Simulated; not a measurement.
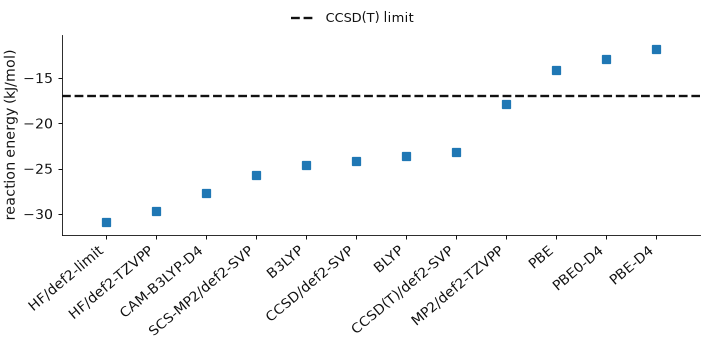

Electronic reaction energy of CH₇AsOSi (OC[SiH2][AsH2]) + NH₃ (N) → CH₇NOSi (N[SiH2]CO) + AsH₃ ([AsH3]) (SMILES in brackets) at several levels (functionals in def2-TZVPP unless a basis is named), isolated molecules at PBE0-D4 triple-zeta geometries, minima by their frequencies, no zero-point or thermal terms. The line is frozen-core CCSD(T) at the basis limit (MP2 extrapolated from triple and quadruple zeta, plus CCSD(T) less MP2 in a smaller set). No dispersion term is added to B3LYP, BLYP and PBE. The distance of SCS-MP2/def2-SVP, CCSD/def2-SVP, CCSD(T)/def2-SVP and MP2/def2-TZVPP to the limit includes basis error.

Question: Which level comes closest to the line (CCSD(T) limit), and which misses most?

Answer: Closest MP2/def2-TZVPP (−17.9 kJ/mol), against −17.0 kJ/mol; farthest HF/def2-limit (−30.8 kJ/mol).

Question: Give the values.

Answer:
```csv
level,kJ/mol,less CCSD(T) limit
HF/def2-limit,−30.8,−13.9
HF/def2-TZVPP,−29.7,−12.7
CAM-B3LYP-D4,−27.7,−10.7
SCS-MP2/def2-SVP,−25.7,−8.8
B3LYP,−24.6,−7.6
CCSD/def2-SVP,−24.2,−7.2
BLYP,−23.6,−6.7
CCSD(T)/def2-SVP,−23.2,−6.2
MP2/def2-TZVPP,−17.9,−1.0
PBE,−14.2,2.8
PBE0-D4,−12.9,4.1
PBE-D4,−11.8,5.2
CCSD(T) limit,−17.0,0.0
```

Known limits of this run: no scalar relativity up to krypton; outer-core shells are correlated without core-valence functions, which makes the correlated values less sure; one conformer of each flexible molecule.
